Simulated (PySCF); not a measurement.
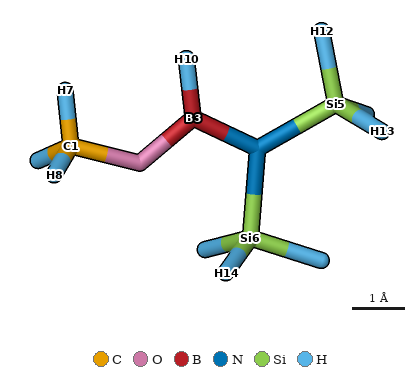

*The structure as given in the input (stick view, seen at a tilt; atoms are numbered from 1 in the order of the input).*

Bond lengths as drawn: B–H 1.18 Å, B–N 1.41 Å, B–O 1.35 Å, C–H 1.09 Å, C–O 1.40 Å, H–Si 1.46 to 1.47 Å and N–Si 1.74 to 1.76 Å.

Geometry relaxation of CH10BNOSi2

CH10BNOSi2, computed with PBE0-D3(BJ)/ma-def2-SVP geometry optimisation, gas phase (PySCF 2.14.0).

**The program's output**
```
step   0  E = -777.24260646  max force = 0.013620
step   1  E = -777.24727948  max force = 0.004532
step   2  E = -777.24766412  max force = 0.001070
step   3  E = -777.24768077  max force = 0.000241
step   4  E = -777.24768434  max force = 0.000189
optimisation converged
```

**Trajectory as extended XYZ (Å, eV, eV/Å), 5 frames, from step=0 to step=4**
```
16
Properties=species:S:1:pos:R:3:forces:R:3 step=0 energy=-21149.84859
C     2.7821   -0.1089    0.2956   -0.2414   0.0624   0.0175
O     1.4106    0.1749    0.2864    0.6668   0.2027   0.1843
B     0.4600   -0.6030   -0.2744   -0.4448   0.2815   0.1160
N    -0.8514   -0.0925   -0.1456    0.0986  -0.0678  -0.0383
Si   -2.2817   -0.8804   -0.7384    0.2364   0.1761   0.1308
Si   -0.8871    1.4397    0.7163   -0.0282  -0.2979  -0.1781
H     3.0011   -1.0401   -0.2348    0.0788  -0.2458  -0.1402
H     3.1231   -0.1977    1.3311    0.1287  -0.0234   0.2155
H     3.3204    0.7133   -0.1839    0.1730   0.1631  -0.0980
H     0.7086   -1.6178   -0.8202    0.2759  -0.7004  -0.3661
H    -2.9843    0.0427   -1.6362   -0.3921   0.2344  -0.3157
H    -1.8696   -2.0835   -1.4592    0.0859  -0.5026  -0.2988
H    -3.1328   -1.2313    0.4047   -0.4395  -0.1550   0.2974
H    -0.3807    1.2529    2.0749    0.1391   0.1075   0.5531
H    -0.1286    2.4376   -0.0357    0.2281   0.5147  -0.1572
H    -2.3047    1.8120    0.7558   -0.5654   0.2505   0.0777
16
Properties=species:S:1:pos:R:3:forces:R:3 step=1 energy=-21149.97575
C     2.8407   -0.1774    0.2636   -0.0357   0.0023   0.0026
O     1.4870    0.1804    0.2979   -0.1102   0.0436   0.0073
B     0.4792   -0.5583   -0.2463   -0.0245   0.0213   0.0158
N    -0.8448   -0.0484   -0.1202    0.2330   0.0664   0.0622
Si   -2.2565   -0.8858   -0.7380    0.0907   0.0686   0.0456
Si   -0.9690    1.4970    0.7380   -0.0464  -0.1387  -0.0862
H     2.9997   -1.1217   -0.2803   -0.0031  -0.0421  -0.0270
H     3.2134   -0.2912    1.2922    0.0411  -0.0092   0.0273
H     3.4143    0.6206   -0.2299    0.0471   0.0135  -0.0152
H     0.7210   -1.5985   -0.8068    0.0476  -0.1410  -0.0753
H    -3.0021    0.0071   -1.6631   -0.1170   0.0598  -0.0784
H    -1.8130   -2.1014   -1.4611    0.0447  -0.1321  -0.0740
H    -3.1505   -1.2693    0.3866   -0.1298  -0.0357   0.0712
H    -0.4854    1.3678    2.1335    0.0423   0.0405   0.1387
H    -0.2314    2.5600    0.0144    0.0634   0.1363  -0.0265
H    -2.4179    1.8372    0.7560   -0.1432   0.0464   0.0120
16
Properties=species:S:1:pos:R:3:forces:R:3 step=2 energy=-21149.98622
C     2.8495   -0.2100    0.2511   -0.0120  -0.0016  -0.0037
O     1.5020    0.1775    0.3013    0.0550   0.0035   0.0095
B     0.4885   -0.5526   -0.2400   -0.0274   0.0008  -0.0035
N    -0.8305   -0.0299   -0.1087   -0.0142   0.0061   0.0020
Si   -2.2415   -0.8722   -0.7373   -0.0044   0.0023   0.0063
Si   -0.9902    1.5142    0.7470    0.0300   0.0036   0.0046
H     2.9785   -1.1586   -0.2959   -0.0019   0.0004   0.0013
H     3.2365   -0.3336    1.2744   -0.0013  -0.0019   0.0028
H     3.4389    0.5733   -0.2502   -0.0008   0.0002  -0.0031
H     0.7228   -1.5996   -0.8049   -0.0031  -0.0045  -0.0030
H    -3.0037    0.0112   -1.6706    0.0131   0.0037  -0.0068
H    -1.7824   -2.0936   -1.4569   -0.0053  -0.0042  -0.0030
H    -3.1632   -1.2596    0.3739    0.0079  -0.0020   0.0032
H    -0.5099    1.4124    2.1542   -0.0142  -0.0040   0.0041
H    -0.2580    2.6044    0.0421   -0.0148   0.0045  -0.0063
H    -2.4513    1.8345    0.7551   -0.0065  -0.0070  -0.0044
16
Properties=species:S:1:pos:R:3:forces:R:3 step=3 energy=-21149.98667
C     2.8529   -0.2248    0.2475    0.0076   0.0034   0.0021
O     1.5097    0.1758    0.3037   -0.0041  -0.0124  -0.0053
B     0.4895   -0.5475   -0.2364    0.0033   0.0017   0.0014
N    -0.8281   -0.0219   -0.1043    0.0040  -0.0062  -0.0030
Si   -2.2372   -0.8641   -0.7387   -0.0003   0.0001   0.0003
Si   -0.9957    1.5205    0.7521   -0.0052   0.0064   0.0017
H     2.9703   -1.1754   -0.2988   -0.0028   0.0021   0.0020
H     3.2437   -0.3509    1.2693   -0.0012  -0.0003  -0.0027
H     3.4476    0.5520   -0.2580   -0.0013  -0.0029   0.0005
H     0.7184   -1.5956   -0.8031   -0.0048   0.0071   0.0030
H    -2.9898    0.0207   -1.6789    0.0024  -0.0025   0.0049
H    -1.7802   -2.0884   -1.4561   -0.0002   0.0079   0.0055
H    -3.1613   -1.2499    0.3713    0.0004   0.0060  -0.0065
H    -0.5222    1.4188    2.1620   -0.0022   0.0007  -0.0070
H    -0.2718    2.6168    0.0474   -0.0046  -0.0048   0.0050
H    -2.4597    1.8316    0.7560    0.0089  -0.0062  -0.0019
16
Properties=species:S:1:pos:R:3:forces:R:3 step=4 energy=-21149.98677
C     2.8545   -0.2355    0.2479    0.0023   0.0011   0.0004
O     1.5131    0.1706    0.3056   -0.0097  -0.0058  -0.0017
B     0.4898   -0.5474   -0.2355    0.0051  -0.0015   0.0000
N    -0.8264   -0.0184   -0.1033    0.0030  -0.0008   0.0000
Si   -2.2370   -0.8546   -0.7420    0.0009   0.0000   0.0004
Si   -0.9961    1.5223    0.7552   -0.0035   0.0030  -0.0002
H     2.9667   -1.1878   -0.2964   -0.0007   0.0003   0.0010
H     3.2463   -0.3610    1.2693    0.0002   0.0003  -0.0007
H     3.4515    0.5375   -0.2605    0.0005  -0.0007   0.0003
H     0.7145   -1.5952   -0.8039   -0.0019   0.0033   0.0008
H    -2.9826    0.0323   -1.6854    0.0020   0.0004   0.0001
H    -1.7817   -2.0810   -1.4560   -0.0019   0.0010   0.0012
H    -3.1673   -1.2341    0.3646   -0.0006   0.0022  -0.0018
H    -0.5240    1.4199    2.1652    0.0011  -0.0006  -0.0019
H    -0.2744    2.6211    0.0530    0.0002  -0.0014   0.0021
H    -2.4607    1.8293    0.7576    0.0029  -0.0006   0.0000
```

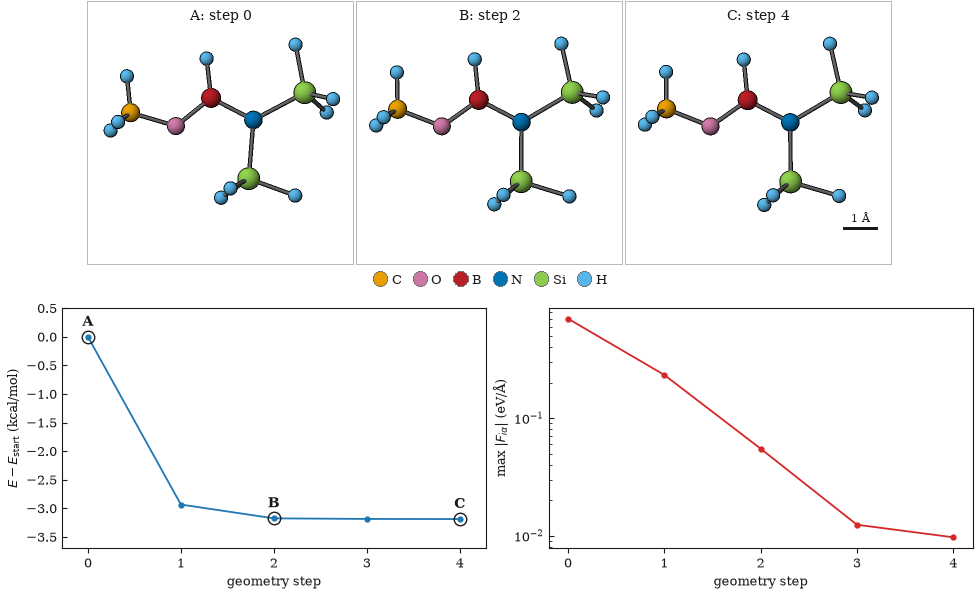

*Frames of the relaxation (ball-and-stick view, seen on its broad side) above the curves, on which the letters mark them (steps are counted from 0).*

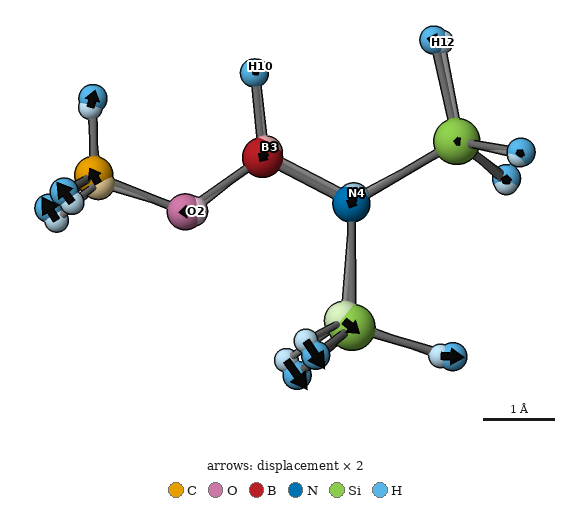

*Start (faint) and end (solid) with the displacements as black arrows, magnified 2 times (ball-and-stick view, seen on its broad side). The two geometries are laid on each other by the best rigid fit.*

Over 4 geometry steps the energy falls by 3.19 kcal/mol. The largest force component goes from 0.7 to 0.0097 eV/Å. The largest move after the best rigid fit is that of H15, 0.26 Å. By element the largest moves are H 0.26 Å, Si 0.15 Å, C 0.13 Å, O 0.10 Å, N 0.08 Å, B 0.08 Å. Distances before and after: B3–H10 1.179 → 1.213 Å, Si6–H16 1.466 → 1.496 Å, Si5–H12 1.462 → 1.490 Å, Si5–H11 1.467 → 1.494 Å. Among the angles that change: B3–N4–Si6 112.2° → 117.1°, O2–B3–N4 114.0° → 117.5°, B3–N4–Si5 124.7° → 122.0°. (Atoms are counted from 1 in the order of the input.)

This output came from the following input.

**The input**
```
{"job": {"xc": "PBE0", "basis": "ma-def2-SVP", "d3": "d3bj", "grid": 1, "kind": "geom"}, "charge": 0, "multiplicity": 1}
C      2.782066    -0.108861     0.295605
O      1.410605     0.174931     0.286368
B      0.460026    -0.603039    -0.274395
N     -0.851433    -0.092528    -0.145615
Si    -2.281721    -0.880440    -0.738428
Si    -0.887120     1.439729     0.716317
H      3.001047    -1.040121    -0.234779
H      3.123134    -0.197735     1.331103
H      3.320390     0.713305    -0.183941
H      0.708644    -1.617768    -0.820219
H     -2.984299     0.042730    -1.636166
H     -1.869630    -2.083535    -1.459247
H     -3.132847    -1.231350     0.404672
H     -0.380731     1.252932     2.074866
H     -0.128608     2.437627    -0.035681
H     -2.304721     1.812011     0.755767
```

The first line tells a small driver script what to run in PySCF; the rest is the geometry in Å.

Launch command:
```bash
OMP_NUM_THREADS=1 python <driver script> task.json out
```

**Results in brief**

- outcome: converged
- total energy: −777.247684 hartree
- dipole moment: 1.38 D
- point group: C1
- hardware: 1 CPU thread, shared host
- wall time: 25 s
- peak memory: 0.66 GiB

Hardware: one thread of AMD EPYC 9R45. The machine was shared with other jobs.
